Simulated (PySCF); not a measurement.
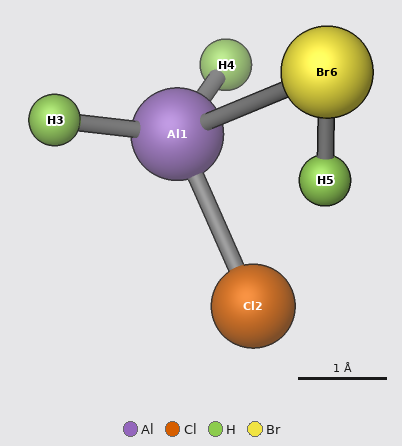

Figure 1. The starting structure (ball-and-stick view, seen at a tilt; atoms are numbered from 1 in the order of the input). Sticks mark near contacts. Bond lengths as drawn: Al–Br 2.67 Å, Al–Cl 2.15 Å, Al–H 1.58 Å and Br–H 1.30 Å.

AlH3BrCl: geometry relaxation

AlH3BrCl, computed with RKS PBE0-D4/def2-TZVP, density fitting (PySCF 2.14.0).

The geometry is a transition state displaced along its imaginary mode. The reaction was set up to form Al1–Br6 and Cl2–H5 and to break Al1–Cl2 and H5–Br6 (atoms counted from 1 in the order of the input); sticks are drawn by distance alone.

Input file
```python
import json, numpy as np
from pyscf import gto, scf, dft, mp, cc
EV, BOHR = 27.211386245988, 0.529177210903
mol = gto.M(atom="""
Al -0.561886 -0.238368 -0.494036
Cl 1.190286 0.793474 -1.197250
H -0.499665 -1.798528 -0.703749
H -1.838471 0.679495 -0.393652
H 1.162431 0.511907 0.870839
Br 0.547205 0.052020 1.917747
""", basis="def2-tzvp", charge=0, spin=0, max_memory=7225, verbose=0)
def mean_field(mol, dm=None):
    mf = dft.RKS(mol, xc="pbe0").density_fit()
    mf.conv_tol = 1e-9; mf.grids.level = 4
    mf.kernel(dm0=dm)
    if not mf.converged: mf = mf.newton().run(mf.mo_coeff, mf.mo_occ)
    assert mf.converged
    return mf
def d4(mol):
    from pyscf.dispersion.dftd4 import DFTD4Dispersion
    real = gto.M(atom=[(mol.atom_pure_symbol(i), mol.atom_coord(i)) for i in range(6)], unit='B', charge=mol.charge, spin=None, basis='def2-svp', verbose=0)
    r = DFTD4Dispersion(real, xc="pbe0", atm=True).get_dispersion(grad=True); return r["energy"], r["gradient"]
def energy_and_gradient(mol, dm=None):
    mf = mean_field(mol, dm); e, g = d4(mol)
    return mf, (mf.e_tot + e) * EV, (mf.nuc_grad_method().kernel()[:6] + g) * EV / BOHR
out = {}
# rational-function steps on a BFGS-updated Hessian; the first Hessian (eV/A^2) comes from GFN2-xTB
H = np.load("h0.npy"); x = mol.atom_coords(unit="A").ravel(); dm = old = None; trust = 0.2; steps = []
for it in range(90):
    mol.set_geom_(x.reshape(-1, 3), unit="A"); mf, e, g = energy_and_gradient(mol, dm); g = g.ravel(); dm = mf.make_rdm1()
    print(f"relax step {it + 1}: E = {e:.6f} eV, largest force component {abs(g).max():.4f} eV/A", flush=True); steps.append([e, x.reshape(-1, 3).tolist(), (-g).reshape(-1, 3).tolist()])
    if abs(g).max() < 0.008: out['converged'] = True; break
    if old is not None:
        s, z = x - old[0], g - old[1]
        if s @ z > 1e-8: H = H + np.outer(z, z) / (s @ z) - np.outer(H @ s, H @ s) / (s @ H @ s)
        trust = max(0.03, trust / 2) if e > old[2] + 1e-4 else min(0.35, trust * 1.3)
    w, V = np.linalg.eigh(H); w = np.maximum(abs(w), 0.08); f = V.T @ g; M = np.diag(np.append(w, 0.0)); M[-1, :-1] = M[:-1, -1] = f
    dx = V @ (-f / (w - np.linalg.eigvalsh(M)[0])); big = np.linalg.norm(dx.reshape(-1, 3), axis=1).max(); dx *= min(1, trust / big)
    old = (x, g, e); x = x + dx
out.update(energy=e, forces=steps[-1][2], positions=steps[-1][1], steps=steps)
out['s2'] = mf.spin_square()[0]; out['nelec'] = mol.nelec
print(f"Total energy {out['energy']:.6f} eV, <S^2> {out['s2']:.4f}")
json.dump(out, open("out.json", "w"), default=float)
```

Hardware: 4 threads of INTEL XEON PLATINUM @ 2.10GHz, 23 GiB of memory available, shared host.

Command:
```bash
OMP_NUM_THREADS=4 python run.py
```

Output
```
relax step 1: E = -89201.312473 eV, largest force component 4.4226 eV/A
relax step 2: E = -89201.736965 eV, largest force component 0.4640 eV/A
relax step 3: E = -89201.752508 eV, largest force component 0.3674 eV/A
relax step 4: E = -89201.760884 eV, largest force component 0.1047 eV/A
relax step 5: E = -89201.765914 eV, largest force component 0.0680 eV/A
relax step 6: E = -89201.776551 eV, largest force component 0.0859 eV/A
relax step 7: E = -89201.784181 eV, largest force component 0.2338 eV/A
relax step 8: E = -89201.783452 eV, largest force component 0.2302 eV/A
relax step 9: E = -89201.788285 eV, largest force component 0.0893 eV/A
relax step 10: E = -89201.789207 eV, largest force component 0.0739 eV/A
relax step 11: E = -89201.789631 eV, largest force component 0.0658 eV/A
relax step 12: E = -89201.789468 eV, largest force component 0.0875 eV/A
relax step 13: E = -89201.789837 eV, largest force component 0.0112 eV/A
relax step 14: E = -89201.789840 eV, largest force component 0.0091 eV/A
relax step 15: E = -89201.789848 eV, largest force component 0.0013 eV/A
```

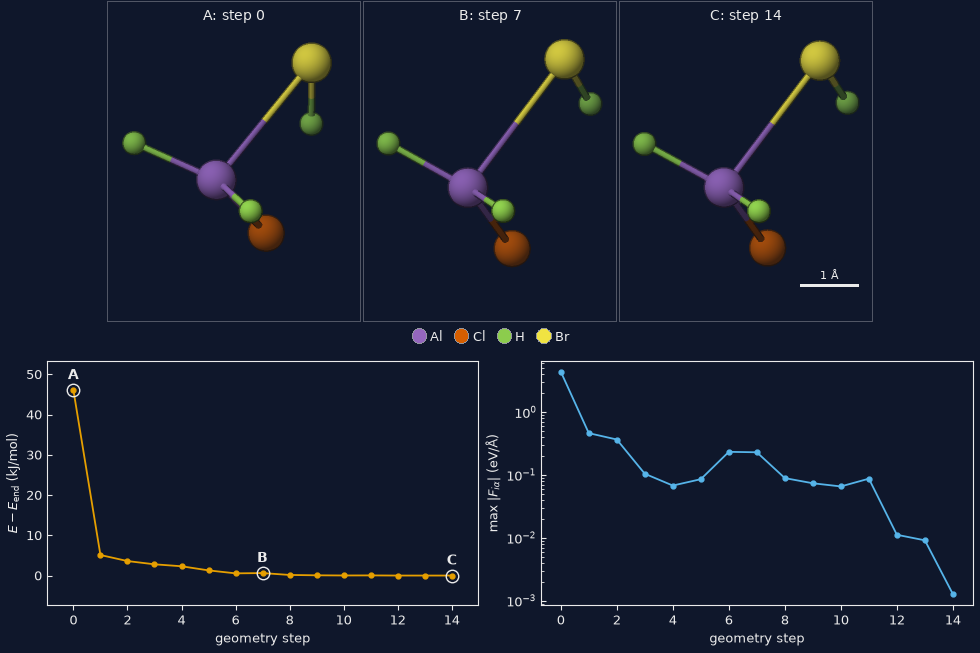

Figure 2. Frames of the relaxation (ball-and-stick view, seen at a tilt) above the curves, on which the letters mark them (the first geometry is step 0 here and step 1 in the log).

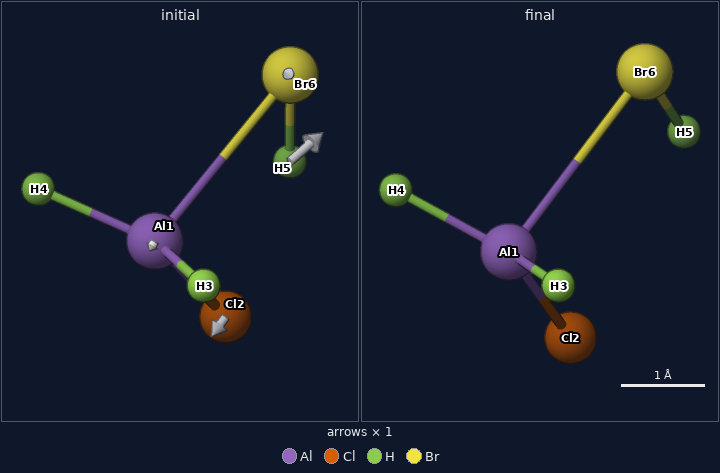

Figure 3. Before (left) and after (right) the relaxation, at one scale (ball-and-stick view, seen at a tilt). The white arrows give the displacements, at true length. After 14 geometry steps the energy has fallen by 46.1 kJ/mol. The largest force component goes from 4.4 to 0.0013 eV/Å. The largest move after the best rigid fit is that of H5, 0.61 Å. Largest moves by element: H 0.61 Å, Cl 0.32 Å, Al 0.15 Å, Br 0.13 Å. Distances before and after: H5–Br6 1.298 → 1.428 Å, Al1–Br6 2.670 → 2.785 Å, Al1–Cl2 2.152 → 2.132 Å. Among the angles that change: Al1–Br6–H5 60.5° → 85.8°, Cl2–Al1–Br6 84.5° → 92.6°, H3–Al1–Br6 102.2° → 97.1°. (Atoms are counted from 1 in the order of the input.)

```
Total energy -89201.789848 eV, <S^2> 0.0000
```

Trajectory as extended XYZ (Å, eV, eV/Å), 15 frames, from step=1 to step=15
```
6
Properties=species:S:1:pos:R:3:forces:R:3 step=1 energy=-89201.31247
Al   -0.5619   -0.2384   -0.4940   -0.2495  -0.0961  -0.3202
Cl    1.1903    0.7935   -1.1972    0.1117   0.1194  -0.4495
H    -0.4997   -1.7985   -0.7037   -0.0631  -0.0097   0.0584
H    -1.8385    0.6795   -0.3937   -0.0336  -0.0566   0.0538
H     1.1624    0.5119    0.8708    2.8043   1.9705  -3.7649
Br    0.5472    0.0520    1.9177   -2.5701  -1.9273   4.4226
6
Properties=species:S:1:pos:R:3:forces:R:3 step=2 energy=-89201.73697
Al   -0.5793   -0.2422   -0.5414    0.0177   0.0117  -0.0124
Cl    1.1823    0.7956   -1.2418   -0.0067   0.0115  -0.1192
H    -0.5318   -1.8047   -0.7118   -0.0195  -0.0349   0.0100
H    -1.8611    0.6582   -0.4031   -0.0367   0.0003   0.0156
H     1.2791    0.5693    0.9129    0.4640   0.2928  -0.3472
Br    0.5104    0.0241    1.9853   -0.4191  -0.2812   0.4535
6
Properties=species:S:1:pos:R:3:forces:R:3 step=3 energy=-89201.75251
Al   -0.5630   -0.2299   -0.5688    0.0059  -0.0004   0.0320
Cl    1.2145    0.8117   -1.2239   -0.0014   0.0049  -0.0464
H    -0.5181   -1.7952   -0.7447   -0.0273   0.0075  -0.0273
H    -1.8489    0.6707   -0.4329   -0.0112  -0.0212  -0.0307
H     1.3150    0.5793    0.9964   -0.2781  -0.1938   0.3674
Br    0.3977   -0.0349    1.9760    0.3118   0.2033  -0.2952
6
Properties=species:S:1:pos:R:3:forces:R:3 step=4 energy=-89201.76088
Al   -0.5866   -0.2458   -0.5385   -0.0147  -0.0040  -0.0226
Cl    1.1499    0.7871   -1.2998   -0.0175  -0.0036  -0.0465
H    -0.5539   -1.8142   -0.6923   -0.0013   0.0091   0.0110
H    -1.8794    0.6423   -0.3803    0.0092  -0.0083   0.0086
H     1.3545    0.6079    0.9423    0.0238   0.0006   0.1047
Br    0.5105    0.0265    1.9702    0.0003   0.0062  -0.0551
6
Properties=species:S:1:pos:R:3:forces:R:3 step=5 energy=-89201.76591
Al   -0.6061   -0.2576   -0.5224    0.0089   0.0114  -0.0457
Cl    1.0918    0.7663   -1.3761   -0.0570  -0.0294  -0.0104
H    -0.5783   -1.8296   -0.6413    0.0108   0.0107   0.0157
H    -1.9006    0.6218   -0.3291    0.0178   0.0000   0.0142
H     1.4074    0.6399    0.9190    0.0458   0.0167   0.0680
Br    0.5775    0.0645    1.9530   -0.0262  -0.0093  -0.0418
6
Properties=species:S:1:pos:R:3:forces:R:3 step=6 energy=-89201.77655
Al   -0.6391   -0.2753   -0.5161    0.0058   0.0039  -0.0230
Cl    0.9792    0.7235   -1.5160   -0.0591  -0.0354   0.0269
H    -0.6136   -1.8520   -0.5619    0.0260   0.0150   0.0145
H    -1.9298    0.5919   -0.2506    0.0267   0.0118   0.0144
H     1.5179    0.7006    0.9205    0.0387   0.0143   0.0531
Br    0.6743    0.1202    1.9273   -0.0383  -0.0098  -0.0859
6
Properties=species:S:1:pos:R:3:forces:R:3 step=7 energy=-89201.78418
Al   -0.6614   -0.2846   -0.5356   -0.0509  -0.0335   0.0854
Cl    0.8917    0.6904   -1.6167    0.0632   0.0394  -0.0436
H    -0.6239   -1.8595   -0.5251    0.0087  -0.0252   0.0007
H    -1.9376    0.5810   -0.2114   -0.0123   0.0178   0.0054
H     1.6190    0.7475    0.9896   -0.1372  -0.0978   0.1860
Br    0.6934    0.1315    1.9048    0.1286   0.0991  -0.2338
6
Properties=species:S:1:pos:R:3:forces:R:3 step=8 energy=-89201.78345
Al   -0.6891   -0.3035   -0.5092    0.1630   0.0902  -0.0899
Cl    0.8037    0.6532   -1.7366   -0.2302  -0.1514   0.2172
H    -0.6382   -1.8842   -0.4364    0.0085   0.0847  -0.0241
H    -1.9536    0.5676   -0.1264    0.0638  -0.0288  -0.0371
H     1.6977    0.7935    0.9619   -0.0325  -0.0242   0.0533
Br    0.7624    0.1781    1.8532    0.0274   0.0292  -0.1193
6
Properties=species:S:1:pos:R:3:forces:R:3 step=9 energy=-89201.78829
Al   -0.6740   -0.2946   -0.5178    0.0636   0.0259  -0.0072
Cl    0.8478    0.6683   -1.6695   -0.0308  -0.0205   0.0285
H    -0.6233   -1.8699   -0.4827   -0.0132  -0.0118  -0.0012
H    -1.9383    0.5804   -0.1729   -0.0251   0.0006   0.0019
H     1.6568    0.7675    0.9825   -0.0386  -0.0292   0.0673
Br    0.7164    0.1503    1.8689    0.0441   0.0347  -0.0893
6
Properties=species:S:1:pos:R:3:forces:R:3 step=10 energy=-89201.78921
Al   -0.6783   -0.2966   -0.5179   -0.0130   0.0112   0.0308
Cl    0.8222    0.6600   -1.6914    0.0113   0.0080  -0.0034
H    -0.6312   -1.8719   -0.4753   -0.0047  -0.0126   0.0000
H    -1.9446    0.5738   -0.1568    0.0062  -0.0090  -0.0051
H     1.6850    0.7787    0.9936   -0.0353  -0.0258   0.0517
Br    0.7318    0.1535    1.8583    0.0354   0.0280  -0.0739
6
Properties=species:S:1:pos:R:3:forces:R:3 step=11 energy=-89201.78963
Al   -0.6839   -0.3038   -0.5084    0.0355  -0.0658  -0.0127
Cl    0.7962    0.6363   -1.7206    0.0089  -0.0014   0.0019
H    -0.6398   -1.8823   -0.4393    0.0011   0.0372  -0.0021
H    -1.9467    0.5662   -0.1540   -0.0439   0.0280   0.0190
H     1.7168    0.7965    0.9992   -0.0111  -0.0066   0.0086
Br    0.7421    0.1746    1.8376    0.0094   0.0083  -0.0145
6
Properties=species:S:1:pos:R:3:forces:R:3 step=12 energy=-89201.78947
Al   -0.6872   -0.3032   -0.5020   -0.0268   0.0875  -0.0196
Cl    0.7819    0.6464   -1.7237   -0.0152  -0.0030   0.0155
H    -0.6418   -1.8755   -0.4586   -0.0012  -0.0593   0.0089
H    -1.9522    0.5644   -0.1171    0.0385  -0.0245  -0.0123
H     1.7260    0.7925    0.9939    0.0234   0.0156  -0.0263
Br    0.7576    0.1560    1.8251   -0.0187  -0.0166   0.0341
6
Properties=species:S:1:pos:R:3:forces:R:3 step=13 energy=-89201.78984
Al   -0.6838   -0.3024   -0.5082   -0.0112  -0.0054   0.0066
Cl    0.7982    0.6447   -1.7128    0.0047   0.0030  -0.0027
H    -0.6394   -1.8791   -0.4528   -0.0012   0.0054  -0.0011
H    -1.9486    0.5671   -0.1402    0.0052  -0.0045  -0.0025
H     1.7122    0.7895    0.9949    0.0072   0.0043  -0.0038
Br    0.7451    0.1621    1.8365   -0.0049  -0.0031   0.0037
6
Properties=species:S:1:pos:R:3:forces:R:3 step=14 energy=-89201.78984
Al   -0.6851   -0.3037   -0.5073    0.0054   0.0017  -0.0048
Cl    0.7960    0.6430   -1.7142   -0.0003  -0.0006   0.0024
H    -0.6412   -1.8797   -0.4522    0.0002  -0.0043   0.0014
H    -1.9493    0.5654   -0.1403   -0.0046   0.0031   0.0029
H     1.7160    0.7907    0.9969   -0.0091  -0.0059   0.0070
Br    0.7464    0.1624    1.8363    0.0084   0.0056  -0.0087
6
Properties=species:S:1:pos:R:3:forces:R:3 step=15 energy=-89201.78985
Al   -0.6851   -0.3039   -0.5070   -0.0002   0.0002  -0.0009
Cl    0.7963    0.6428   -1.7134    0.0001   0.0000   0.0009
H    -0.6414   -1.8802   -0.4518    0.0000  -0.0007   0.0003
H    -1.9494    0.5654   -0.1390   -0.0001   0.0001   0.0005
H     1.7150    0.7895    0.9958    0.0013   0.0007  -0.0010
Br    0.7467    0.1616    1.8361   -0.0012  -0.0007   0.0004
```

Summary

```json
{"quantity": "outcome", "value": "converged"}
{"quantity": "total energy", "value": "−89201.7898 eV"}
{"quantity": "largest force (length of the vector) at the end", "value": "0.002 eV/Å"}
{"quantity": "wall time", "value": "76 s (CPU time 4.1 min)"}
{"quantity": "peak memory", "value": "1.3 GiB"}
```

Hardware: 4 threads of Intel Xeon Platinum 8581C. The machine was shared with other jobs.
